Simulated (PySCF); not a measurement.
## NMR shielding calculation of C₃H₆Se

C₃H₆Se, SMILES CCC=[Se], computed with GIAO PBE0/aug-pcSseg-1 NMR shielding, non-relativistic, gas phase (PySCF 2.14.0).

The geometry comes from this level: GFN2-xTB. It belongs to a series of runs on one base structure; here: PBE0/aug-pcSseg-1; guess atom. Figures and captions count atoms from 1; the log counts them from 0 in places.

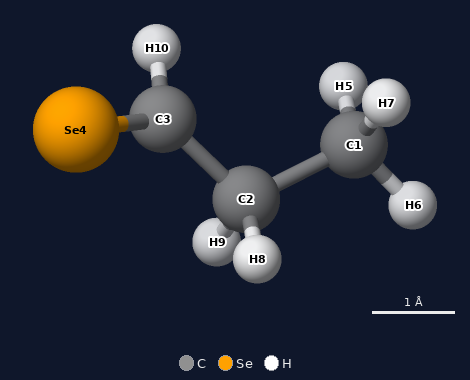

*The structure as given in the input (ball-and-stick view, seen at a tilt; atoms are numbered from 1 in the order of the input).*

Bond lengths as drawn: C–C 1.48 to 1.53 Å, C–H 1.09 to 1.10 Å and C–Se 1.75 Å.

## The input
```
{"job": {"kind": "nmr", "xc": "PBE0", "basis": "aug-pcSseg-1", "pop": false, "scf": {"guess": "atom"}}, "charge": 0, "multiplicity": 1}
C     -1.071327     0.549453     0.056592
C     -0.025107    -0.499742    -0.319108
C      1.288103    -0.211895     0.303678
Se     2.840036    -0.264806    -0.508654
H     -1.189530     0.605026     1.136491
H     -2.031588     0.294653    -0.384054
H     -0.772061     1.529032    -0.308466
H      0.078775    -0.568469    -1.403353
H     -0.362743    -1.477372     0.045889
H      1.254324     0.048774     1.358458
```

The first line tells a small driver script what to run in PySCF; the rest is the geometry in Å.

Hardware: 1 CPU thread, shared host.

Command:
```bash
OMP_NUM_THREADS=1 python <driver script> task.json out
```

## What the program printed
```
final grid: 78936 points
cycle   1  E = -2518.3469600692  dE =  1.140e+00  |g| = 1.250e+00  |ddm| = 5.917e+00
cycle   2  E = -2517.6193064024  dE =  7.277e-01  |g| = 1.915e+00  |ddm| = 4.386e+00
cycle   3  E = -2518.7348961544  dE = -1.116e+00  |g| = 2.837e-01  |ddm| = 3.313e+00
cycle   4  E = -2518.7484824527  dE = -1.359e-02  |g| = 1.990e-01  |ddm| = 7.632e-01
cycle   5  E = -2518.7580839625  dE = -9.602e-03  |g| = 2.597e-02  |ddm| = 2.645e-01
cycle   6  E = -2518.7582675864  dE = -1.836e-04  |g| = 8.091e-03  |ddm| = 5.514e-02
cycle   7  E = -2518.7582841618  dE = -1.658e-05  |g| = 1.709e-03  |ddm| = 1.345e-02
cycle   8  E = -2518.7582845181  dE = -3.562e-07  |g| = 5.866e-04  |ddm| = 2.941e-03
cycle   9  E = -2518.7582846188  dE = -1.008e-07  |g| = 1.149e-04  |ddm| = 1.230e-03
cycle  10  E = -2518.7582846222  dE = -3.331e-09  |g| = 4.569e-05  |ddm| = 2.640e-04
cycle  11  E = -2518.7582846226  dE = -4.634e-10  |g| = 8.321e-06  |ddm| = 6.251e-05
converged SCF energy = -2518.7582846226

GIAO shielding tensors (ppm)
atom      isotropic    diamagn.    paramagn.     s11        s22        s33       span
  0 C      171.547     268.852     -97.306    161.228    168.437    184.975     23.747
  1 C      130.616     257.269    -126.653    101.972    125.949    163.928     61.955
  2 C     -115.212     256.814    -372.026   -324.692   -165.282    144.338    469.030
  3 Se    -774.604    2998.133   -3772.737  -3879.088   -364.029   1919.305   5798.393
  4 H       29.863      31.340      -1.477     26.178     27.759     35.653      9.475
  5 H       30.269      31.184      -0.915     26.219     28.052     36.537     10.318
  6 H       30.451      31.359      -0.908     26.750     28.666     35.936      9.186
  7 H       27.923      28.287      -0.365     24.345     28.247     31.177      6.832
  8 H       28.203      28.616      -0.413     24.633     27.769     32.206      7.573
  9 H       19.095      29.006      -9.911      9.992     20.567     26.727     16.735
```

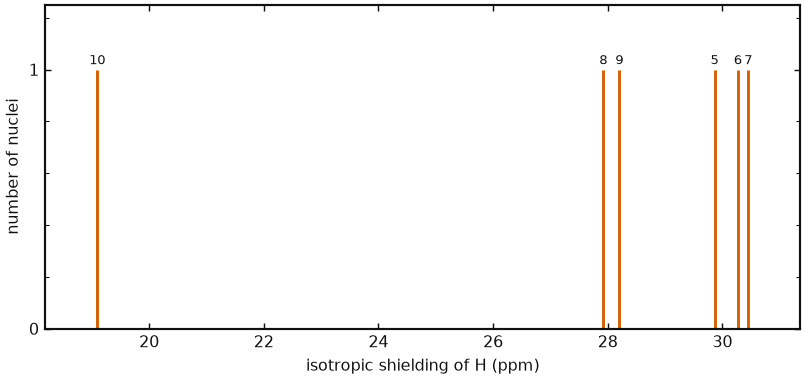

*Isotropic shieldings of the hydrogen nuclei in this fixed geometry, labelled by atom number; shielding grows to the right, so chemical shift grows to the left.*

The least shielded is H10 (19.1 ppm), the most shielded H7 (30.5 ppm).

## Summary

- outcome: converged
- total energy: −2518.758285 hartree
- HOMO: −6.22 eV
- LUMO: −2.44 eV
- dipole moment: 2.62 D
- isotropic shielding, C: −115.2 to 171.5 ppm
- isotropic shielding, Se: −774.6 ppm
- isotropic shielding, H: 19.1 to 30.5 ppm
- wall time: 16 s
- peak memory: 0.84 GiB

## Remarks

Settings chosen away from the usual ones: PBE0/aug-pcSseg-1; guess atom. Spin–orbit coupling is left out, which matters for the heavy atoms.

Hardware: one thread of Arm Neoverse V1. The machine was shared with other jobs.
